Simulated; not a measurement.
# Metal on semiconductor: Si/CdCl2/Be, part 5 of 5

Is Si/CdCl2/Be a contact for electrons or for holes? The semiconductor is Si diamond(111), undoped, with its far face capped by hydrogen, and the metal is Be hcp(0001) sqrt3 x sqrt3, with CdCl2 1T layers between them (two layers in the relaxed core). After relaxation the nearest pair at the metal is Be–Cl at 3.29 Å, along the normal, too long for a bond. The common net has a side of 3.86 Å, which strains the semiconductor by -0.2 %, the layer between by +0.0 % and the metal by -1.4 %, against typed lattice constants near PBE's. The first steps treat the bulk crystals alone.

PBE+D3(BJ) DFT, plane waves, PAW files (the session's first sound run).

So far. Step 4 (Relaxation): The largest force component on a free atom ends at 0.016 eV/Å. At one or more of this run's solves the program warned of density in the dipole ramp over its bound, where dipole, forces and levels can be off. Step 5 (T(E) from the semiconductor into the metal, atomic …): The semiconductor's channels close between -0.30 and +0.30 eV.

**7. The contact's transmission, atomic planes in the barrier 9, gap between the electrodes 21.2 Å**

Level of this step: PBE DFT, plane waves, PAW files; ballistic transmission by layer matching between semi-infinite leads.

System of this step: Si/CdCl2/Be. The cell holds 58 atoms: 12 Si, 6 Cl, 3 Cd, 36 Be and 1 H. Its edges and angles: a = 3.860 Å, b = 3.860 Å, c = 72.267 Å, α = 90.0°, β = 90.0°, γ = 120.0°. Regions: left electrode, 12 atoms (12 Si); barrier, 9 atoms (6 Cl and 3 Cd); right electrode, 36 atoms (36 Be). Vacuum lies along c.

A thicker layer between them.

Input file input.yaml:

```yaml
crystal:
  lattice:
    - [3.86, 0.0, 0.0]
    - [-1.93, 3.3428580586, 0.0]
    - [0.0, 0.0, 72.2666396922]
  atoms:
    - { symbol: Si, position: [0.0, 0.0, 0.1176199701] }
    - { symbol: Si, position: [0.33333333, 0.66666667, 0.1283005591] }
    - { symbol: Si, position: [0.33333333, 0.66666667, 0.1608059307] }
    - { symbol: Si, position: [0.66666667, 0.33333333, 0.1714865197] }
    - { symbol: Si, position: [0.66666667, 0.33333333, 0.2039918912] }
    - { symbol: Si, position: [0.0, 0.0, 0.2146724802] }
    - { symbol: Si, position: [0.0, 0.0, 0.2471778518] }
    - { symbol: Si, position: [0.33333333, 0.66666667, 0.2578584408] }
    - { symbol: Si, position: [0.33333333, 0.66666667, 0.2903638124] }
    - { symbol: Si, position: [0.66666667, 0.33333333, 0.3010444014] }
    - { symbol: Si, position: [0.66666667, 0.33333333, 0.3337921515] }
    - { symbol: Si, position: [0.0, 0.0, 0.3424109295] }
    - { symbol: Cl, position: [0.0, 0.0, 0.3887472562] }
    - { symbol: Cd, position: [0.66666667, 0.33333333, 0.4089885869] }
    - { symbol: Cl, position: [0.33333333, 0.66666667, 0.4287550013] }
    - { symbol: Cl, position: [0.0, 0.0, 0.4694833691] }
    - { symbol: Cd, position: [0.66666667, 0.33333333, 0.4895885436] }
    - { symbol: Cl, position: [0.33333333, 0.66666667, 0.5093549581] }
    - { symbol: Cl, position: [0.0, 0.0, 0.5500833259] }
    - { symbol: Cd, position: [0.66666667, 0.33333333, 0.5701885004] }
    - { symbol: Cl, position: [0.33333333, 0.66666667, 0.5899385879] }
    - { symbol: Be, position: [0.33333333, 0.66666667, 0.635499968] }
    - { symbol: Be, position: [0.66666667, 0.33333333, 0.6359248216] }
    - { symbol: Be, position: [0.0, 0.0, 0.635906834] }
    - { symbol: Be, position: [0.6674646, 0.0007337, 0.6608314019] }
    - { symbol: Be, position: [0.9992663, 0.6667309, 0.6608314019] }
    - { symbol: Be, position: [0.3332691, 0.3325354, 0.6608314019] }
    - { symbol: Be, position: [0.33333333, 0.66666667, 0.6853761704] }
    - { symbol: Be, position: [0.66666667, 0.33333333, 0.6853761704] }
    - { symbol: Be, position: [0.0, 0.0, 0.6853761704] }
    - { symbol: Be, position: [0.66666667, 0.0, 0.7095717621] }
    - { symbol: Be, position: [0.0, 0.66666667, 0.7095717621] }
    - { symbol: Be, position: [0.33333333, 0.33333333, 0.7095717621] }
    - { symbol: Be, position: [0.33333333, 0.66666667, 0.7337673537] }
    - { symbol: Be, position: [0.66666667, 0.33333333, 0.7337673537] }
    - { symbol: Be, position: [0.0, 0.0, 0.7337673537] }
    - { symbol: Be, position: [0.66666667, 0.0, 0.7579629453] }
    - { symbol: Be, position: [0.0, 0.66666667, 0.7579629453] }
    - { symbol: Be, position: [0.33333333, 0.33333333, 0.7579629453] }
    - { symbol: Be, position: [0.33333333, 0.66666667, 0.782158537] }
    - { symbol: Be, position: [0.66666667, 0.33333333, 0.782158537] }
    - { symbol: Be, position: [0.0, 0.0, 0.782158537] }
    - { symbol: Be, position: [0.66666667, 0.0, 0.8063541286] }
    - { symbol: Be, position: [0.0, 0.66666667, 0.8063541286] }
    - { symbol: Be, position: [0.33333333, 0.33333333, 0.8063541286] }
    - { symbol: Be, position: [0.33333333, 0.66666667, 0.8305497203] }
    - { symbol: Be, position: [0.66666667, 0.33333333, 0.8305497203] }
    - { symbol: Be, position: [0.0, 0.0, 0.8305497203] }
    - { symbol: Be, position: [0.66666667, 0.0, 0.8547453119] }
    - { symbol: Be, position: [0.0, 0.66666667, 0.8547453119] }
    - { symbol: Be, position: [0.33333333, 0.33333333, 0.8547453119] }
    - { symbol: Be, position: [0.33333333, 0.66666667, 0.8789409036] }
    - { symbol: Be, position: [0.66666667, 0.33333333, 0.8789409036] }
    - { symbol: Be, position: [0.0, 0.0, 0.8789409036] }
    - { symbol: Be, position: [0.66666667, 0.0, 0.9031364952] }
    - { symbol: Be, position: [0.0, 0.66666667, 0.9031364952] }
    - { symbol: Be, position: [0.33333333, 0.33333333, 0.9031364952] }
    - { symbol: H, position: [0.0, 0.0, 0.0968635048] }
kpoints:
  mp_grid: { grid: [8, 8, 1] }
scf:
  occupations: { method: fermi_dirac, width: 0.1 }
  max_iter: 150
hamiltonian:
  xc: pbe
efield:
  axis: 3
  dipole_correction: true
output:
  transmission:
    kmesh: [12, 12]
    e_range: [-2.5, 2.5]
    de: 0.05
    leads: [[4, 6], [39, 45]]
  dos: { projected: true, e_range: [-6, 5], de: 0.05 }
  write_potential: true
  write_density: true
  volumetric_format: npy
```

The run is started by

```
$ dft run input.yaml --threads 4 --pin off --max-ram 16384MiB --backend cpu --events-out ev --progress --plain --runs-dir out
```

Numbers of over 12 decimals in the logs are rounded to 6 here.

The program printed:

```text
[...]
Crystal: 58 atoms, lattice volume = 932.488 Å³
Basis set: ecut = 420 eV, 18337 PW (Γ)
Bands: 170, of which v1, the nominal top of the filled ones, is band 112 counted from 1 (111 counted from 0)
Symmetry: 3 space group operations
[...]
k-points: 12 of 64 (time reversal used)
[...]
points     : 26, standing for a mesh of 12 x 12
[...]
channels       : 0.000000e0 a spin
[...]
slowest decay  : 0.0782 /Å at (0.0000, 0.0000)
[...]
channels       : 5.138889e-1 a spin
[...]
slowest decay  : 0.0424 /Å at (0.3333, 0.2500)
  junction   : crystal 0 to crystal 1, 16.30 to 54.56 Å
    transmission   : 0.000000e0 a spin
[...]
[key lines of the parts left out:]
SCF converged after 16 iterations
Free energy (F): -42230.883563 eV
Fermi energy:    4.808998 eV
Dipole field:    D = -0.014194 V/Å  (p = -0.073144 e·Å, saw-weighted, corrected)
Work function:   Φ+ = 5.3348 eV (in doubt: plateau slope 3.2e-1 eV/Å)   Φ− = 4.3473 eV
```

Run time: 6.7 min. Hardware: 4 threads of Arm Neoverse V2, shared host; peak memory 4.2 GiB.

The two runs compared:

```
                              quantity  unsound run  this run  difference
                     Fermi energy (eV)       4.6237    4.8090      -0.185
potential step in the lower lead (meV)          3.3       3.5      -0.200
potential step in the upper lead (meV)        206.9      92.8         114
```

One result that differs is the potential step in the upper lead, 207 meV against 92.8 meV.

One spin. The transmission, zone mean by energy, zero at the Fermi level:

```
energy (eV)  transmission, zone mean
    -2.5000                   1.5e-7
    -2.2500                   4.6e-4
    -2.0000                   1.0e-8
    -1.7500                   2.8e-9
    -1.5000                   2.1e-9
    -1.2500                   1.1e-9
    -1.0000                  7.0e-10
    -0.7500                  8.4e-10
    -0.5000                   1.8e-9
    -0.2500                        0
     0.0000                        0
     0.2500                        0
     0.5000                   3.7e-9
     0.7500                   1.9e-8
     1.0000                   6.7e-8
     1.2500                   7.0e-7
     1.5000                   1.5e-4
     1.7000                   0.0366
     1.7500                  0.00842
     1.9000                   0.0173
     2.0000                  0.00330
     2.2500                   3.1e-4
     2.5000                   3.8e-6
```

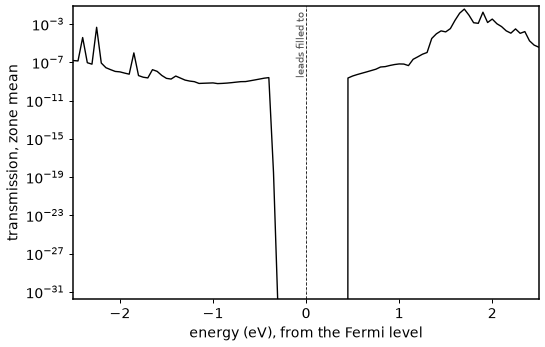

Transmission, zone mean, plotted against energy.

The semiconductor's channels close between -0.30 and +0.30 eV. In the worse lead the potential repeats within 93 meV, which the program flags as too much for a lead, so the metal lead, which has this step, is on the short side. At one or more of this run's solves the program warned of density in the dipole ramp over its bound, where dipole, forces and levels can be off.

**8. A check of the settings**

This step: PBE DFT, plane waves, PAW files; ballistic transmission by layer matching between semi-infinite leads; changed: output.transmission.kmesh = [9, 9].

System of this step: Si/CdCl2/Be. The cell holds 52 atoms: 12 Si, 2 Cl, 1 Cd, 36 Be and 1 H. Cell: a = 3.860 Å, b = 3.860 Å, c = 60.617 Å, α = 90.0°, β = 90.0°, γ = 120.0°. Regions: left electrode, 12 atoms (12 Si); barrier, 3 atoms (2 Cl and 1 Cd); right electrode, 36 atoms (36 Be). Vacuum lies along c.

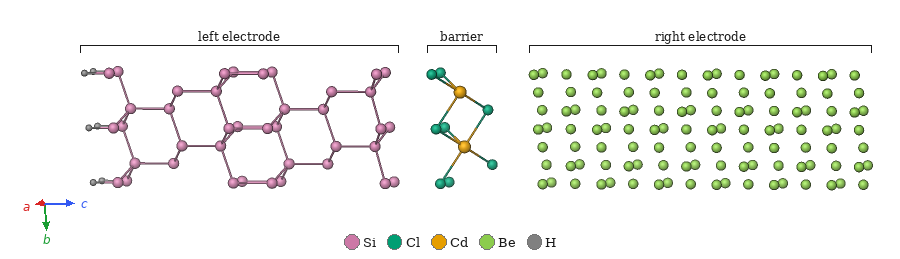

The cell of this step (silicon pink, chlorine teal, cadmium orange, beryllium green, hydrogen grey). Bonds to atoms that aren't drawn are left out. 1×2×1 cells are drawn. Some periodic images of atoms are drawn too.

It is meant to test whether the mesh across the current is converged. Where the input is shown as a difference, that is against the step before, not the twin.

Input file input.yaml:

```yaml
crystal:
  lattice:
    - [3.86, 0.0, 0.0]
    - [-1.93, 3.3428580586, 0.0]
    - [0.0, 0.0, 60.6172636192]
  atoms:
    - { symbol: Si, position: [0.0, 0.0, 0.1402240796] }
    - { symbol: Si, position: [0.33333333, 0.66666667, 0.1529572555] }
    - { symbol: Si, position: [0.33333333, 0.66666667, 0.1917094827] }
    - { symbol: Si, position: [0.66666667, 0.33333333, 0.2044426586] }
    - { symbol: Si, position: [0.66666667, 0.33333333, 0.2431948858] }
    - { symbol: Si, position: [0.0, 0.0, 0.2559280617] }
    - { symbol: Si, position: [0.0, 0.0, 0.2946802889] }
    - { symbol: Si, position: [0.33333333, 0.66666667, 0.3074134648] }
    - { symbol: Si, position: [0.33333333, 0.66666667, 0.346165692] }
    - { symbol: Si, position: [0.66666667, 0.33333333, 0.3588988679] }
    - { symbol: Si, position: [0.66666667, 0.33333333, 0.3979400538] }
    - { symbol: Si, position: [0.0, 0.0, 0.4082151814] }
    - { symbol: Cl, position: [0.0, 0.0, 0.4634563855] }
    - { symbol: Cd, position: [0.66666667, 0.33333333, 0.4875876785] }
    - { symbol: Cl, position: [0.33333333, 0.66666667, 0.5111333215] }
    - { symbol: Be, position: [0.33333333, 0.66666667, 0.5654506505] }
    - { symbol: Be, position: [0.66666667, 0.33333333, 0.565957152] }
    - { symbol: Be, position: [0.0, 0.0, 0.5659357075] }
    - { symbol: Be, position: [0.6674646, 0.0007337, 0.5956502585] }
    - { symbol: Be, position: [0.9992663, 0.6667309, 0.5956502585] }
    - { symbol: Be, position: [0.3332691, 0.3325354, 0.5956502585] }
    - { symbol: Be, position: [0.33333333, 0.66666667, 0.6249120205] }
    - { symbol: Be, position: [0.66666667, 0.33333333, 0.6249120205] }
    - { symbol: Be, position: [0.0, 0.0, 0.6249120205] }
    - { symbol: Be, position: [0.66666667, 0.0, 0.6537575012] }
    - { symbol: Be, position: [0.0, 0.66666667, 0.6537575012] }
    - { symbol: Be, position: [0.33333333, 0.33333333, 0.6537575012] }
    - { symbol: Be, position: [0.33333333, 0.66666667, 0.6826029818] }
    - { symbol: Be, position: [0.66666667, 0.33333333, 0.6826029818] }
    - { symbol: Be, position: [0.0, 0.0, 0.6826029818] }
    - { symbol: Be, position: [0.66666667, 0.0, 0.7114484624] }
    - { symbol: Be, position: [0.0, 0.66666667, 0.7114484624] }
    - { symbol: Be, position: [0.33333333, 0.33333333, 0.7114484624] }
    - { symbol: Be, position: [0.33333333, 0.66666667, 0.740293943] }
    - { symbol: Be, position: [0.66666667, 0.33333333, 0.740293943] }
    - { symbol: Be, position: [0.0, 0.0, 0.740293943] }
    - { symbol: Be, position: [0.66666667, 0.0, 0.7691394237] }
    - { symbol: Be, position: [0.0, 0.66666667, 0.7691394237] }
    - { symbol: Be, position: [0.33333333, 0.33333333, 0.7691394237] }
    - { symbol: Be, position: [0.33333333, 0.66666667, 0.7979849043] }
    - { symbol: Be, position: [0.66666667, 0.33333333, 0.7979849043] }
    - { symbol: Be, position: [0.0, 0.0, 0.7979849043] }
    - { symbol: Be, position: [0.66666667, 0.0, 0.8268303849] }
    - { symbol: Be, position: [0.0, 0.66666667, 0.8268303849] }
    - { symbol: Be, position: [0.33333333, 0.33333333, 0.8268303849] }
    - { symbol: Be, position: [0.33333333, 0.66666667, 0.8556758656] }
    - { symbol: Be, position: [0.66666667, 0.33333333, 0.8556758656] }
    - { symbol: Be, position: [0.0, 0.0, 0.8556758656] }
    - { symbol: Be, position: [0.66666667, 0.0, 0.8845213462] }
    - { symbol: Be, position: [0.0, 0.66666667, 0.8845213462] }
    - { symbol: Be, position: [0.33333333, 0.33333333, 0.8845213462] }
    - { symbol: H, position: [0.0, 0.0, 0.1154786538] }
kpoints:
  mp_grid: { grid: [8, 8, 1] }
scf:
  occupations: { method: fermi_dirac, width: 0.1 }
  max_iter: 150
hamiltonian:
  xc: pbe
efield:
  axis: 3
  dipole_correction: true
output:
  transmission:
    kmesh: [9, 9]
    e_range: [-2.5, 2.5]
    de: 0.05
    leads: [[4, 6], [33, 39]]
  dos: { projected: true, e_range: [-6, 5], de: 0.05 }
  write_potential: true
  write_density: true
  volumetric_format: npy
```

The program printed:

```text
[...]
Crystal: 52 atoms, lattice volume = 782.171 Å³
Basis set: ecut = 420 eV, 15407 PW (Γ)
Bands: 130, of which v1, the nominal top of the filled ones, is band 78 counted from 1 (77 counted from 0)
Symmetry: 3 space group operations
[...]
k-points: 12 of 64 (time reversal used)
[...]
SCF iter   1: F=—  HF=-21397.667648 eV  |F-HF|=—  |Δ(HF+E_count)|=         —  Δρ=4.64e-3  dr2=3.28e1  ethr=1.77e-3  p=-0.089 e·Å  D=-2.05e-2 V/Å  ΔV_dip=1.24 eV  dr2_dipole=2.22e1  V_vac-E_F(+/−)=5.31/4.11 eV  ⟨swp⟩=12.2  Hψ=12319  notcnv=0  defer=178
[...]
SCF iter  15: F=-21397.444802 eV  HF=-21397.444802 eV  |F-HF|=1.83e-8  |Δ(HF+E_count)|=   2.91e-8  Δρ=5.80e-7  dr2=1.33e-8  ethr=6.45e-11  p=-0.074 e·Å  D=-1.70e-2 V/Å  ΔV_dip=1.03 eV  dr2_dipole=9.29e-9  V_vac-E_F(+/−)=5.37/4.34 eV  ⟨swp⟩=19.9  Hψ=8496  notcnv=0
[...]
SCF 1 converged in 15 iterations: F = -21397.444802 eV  dr2 = 1.33e-8
[...]
transmission: 73 of 720 steps passed
transmission: 144 of 720 steps passed
[...]
transmission: 720 of 720 steps passed
[...]
SCF converged after 15 iterations
Free energy (F): -21397.444802 eV
[...]
Internal energy: -21397.227322 eV  (E = F + TS)
E sigma→0 (E₀):  -21397.336062 eV
Entropy (-TS):   -0.217480 eV (-4.182 meV/atom)
Fermi energy:    4.400020 eV
Dipole field:    D = -0.017110 V/Å  (p = -0.073960 e·Å, saw-weighted, corrected)
Work function:   Φ+ = 5.3704 eV (in doubt: plateau slope 6.9e-2 eV/Å)   Φ− = 4.3408 eV
[...]
--- Band table (eV; the first three rows and the last of 12) ---
  k-point 0: bands = [... 74 lower, 3.7737, 3.7737, 3.8258, 3.8258, 3.9722, 3.9835, 3.9835, 4.0382, ... 48 higher]
  k-point 1: bands = [... 74 lower, 4.0536, 4.1958, 4.4002, 4.6241, 4.7392, 4.7815, 4.8897, 4.9658, ... 48 higher]
  k-point 2: bands = [... 74 lower, 3.3165, 3.8172, 4.5218, 4.7253, 5.2551, 5.3944, 5.6295, 5.8985, ... 48 higher]
  k-point 11: bands = [... 74 lower, 4.0049, 4.2006, 4.4336, 4.4863, 4.8672, 4.9118, 5.7358, 5.7754, ... 48 higher]
--- Transmission ---
  basis      : 121 plane waves across, 48 finite elements along
  points     : 15, standing for a mesh of 9 x 9
[...]
channels       : 0.000000e0 a spin
[...]
slowest decay  : 0.0791 /Å at (0.0000, 0.0000)
[...]
channels       : 5.432099e-1 a spin
[...]
slowest decay  : 0.0366 /Å at (0.3333, 0.2222)
  junction   : crystal 0 to crystal 1, 16.30 to 42.91 Å
    transmission   : 0.000000e0 a spin
[...]
```

It took 3.6 min on 4 threads; peak memory 2.9 GiB; 14 min of CPU time.

This number moved little. The mean transmission between -2.50 and +2.50 eV is 0.00904 against 0.00914 in the twin: a change of -1 %, at 0.72 times the CPU time.

Side by side:

```
                  quantity  this run  sound run  difference
channels of the upper lead   0.54321    0.51389      0.0293
```

One result that differs is the channels of the upper lead, 0.543 against 0.514.

**9. Results**

```yaml
valence_edge_of_the_semiconductor_lead_against_the_fermi_level_3_planes: -0.30 eV
conduction_edge_of_the_semiconductor_lead_against_the_fermi_level_3_planes: +0.30 eV
valence_edge_of_the_semiconductor_lead_against_the_fermi_level_9_planes: -0.30 eV
conduction_edge_of_the_semiconductor_lead_against_the_fermi_level_9_planes: +0.30 eV
```

**Reading.** The metal's Fermi level lies in the gap of the semiconductor, 0.30 eV under the first conduction channel and 0.30 eV over the last valence one, as read in the lead, away from the contact; bands can bend on the way there. The edges are read from the typed mesh and energy grid, to 0.05 eV at best. Adding 6 atomic planes to the layer under the metal moves the conduction edge by +0.00 eV, about one grid step or less. The semiconductor is undoped and only a few nanometres thick, with its far face capped by hydrogen. A semilocal functional narrows gaps, and the two barriers add up to the gap, so their sum is too small. No spin-orbit coupling, phonons, disorder or image charges enter; the interfaces are ordered, one cell wide and lattice-matched by strain. Semilocal gaps are too small, which can bring a band edge of the barrier nearer to the Fermi level than it is.

[Logs are printed without paths, hosts, clocks, repeated set-up lines and the standing remarks that a program may print on its own settings, such as how far it seeks lower states.]

[Hosts, paths, dates, database ids (printed as entryN), source tags and the programs' standing remarks are cut or masked in the printed files.]
